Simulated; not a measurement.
The system is SnO2 (model cell, started as CdI2 type), space group P-3m1.

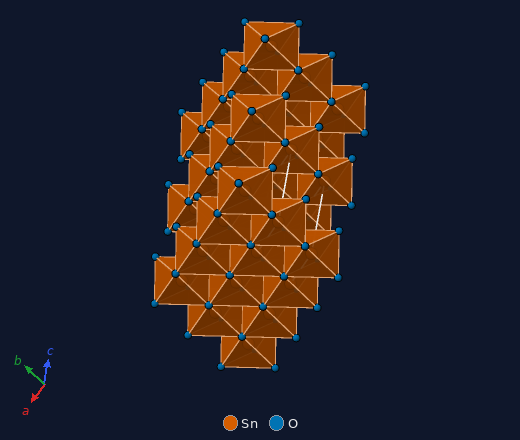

The structure (tin orange, oxygen blue). 3×2×2 cells are drawn. Some periodic images of atoms are drawn too.

Symmetry: P-3m1, No. 164, trigonal system. Conventional cell: a = 3.228 Å, b = 3.228 Å, c = 5.524 Å, α = 90.00°, β = 90.00°, γ = 120.00°. Nearest to Sn lie 6 O at 2.12 Å. Nearest to O lie 3 Sn at 2.12 Å. Farther neighbours and most contacts between anions are not listed.

```xyz
3
Lattice="3.2280 0.0000 0.0000 -1.6140 2.7955 0.0000 0.0000 0.0000 5.5240" Properties=species:S:1:pos:R:3 pbc="T T T"
Sn    0.0000    0.0000    0.0000
O     0.0000    1.8637    1.0116
O     1.6140    0.9318    4.5123
```

Level of theory: DFT PBE, scalar-relativistic, plane waves, PAW. Settings: cutoff 420 eV, 9×9×6 k-mesh, fixed occupations. Spin-orbit coupling is left out, which can matter for the heavy elements here. The starting cell was built on a prototype and not taken from a measurement, so the phase need not exist.

Question: What does the calculation give for the Born charge (rows field, columns displacement)?

Neutrality makes the Born charges add up to zero. The most electronegative element, O, alone carries negative charge. Symmetry leaves 2 kinds of site among the 3 atoms, and equivalent atoms share their principal values. Mean Born charge (rows field, columns displacement): Sn1 3.56, O2 -1.78 e.

Born charge (rows field, columns displacement) (e), principal values of the symmetric part by kind of site:

```tsv
atom	atoms with these values	low	middle	high	mean
Sn1	1	1.60	4.53	4.53	3.56
O2	2	-2.27	-2.27	-0.80	-1.78
```

In full for Sn1:

```
4.53 0.00 0.00
0.00 4.53 0.00
0.00 0.00 1.60
```

The run (DFPT phonons and Raman tensors, PBE, SnO2, 3 atoms, k-mesh 9×9×6, cutoff 420 eV) took 7.7 min on 4 threads of Arm Neoverse V2, shared host.

[Logs are printed without paths, hosts, clocks, repeated set-up lines and the standing remarks that a program may print on its own settings, such as how far it seeks lower states.]

[Hosts, paths, dates, database ids (printed as entryN), source tags and the programs' standing remarks are cut or masked in the printed files.]
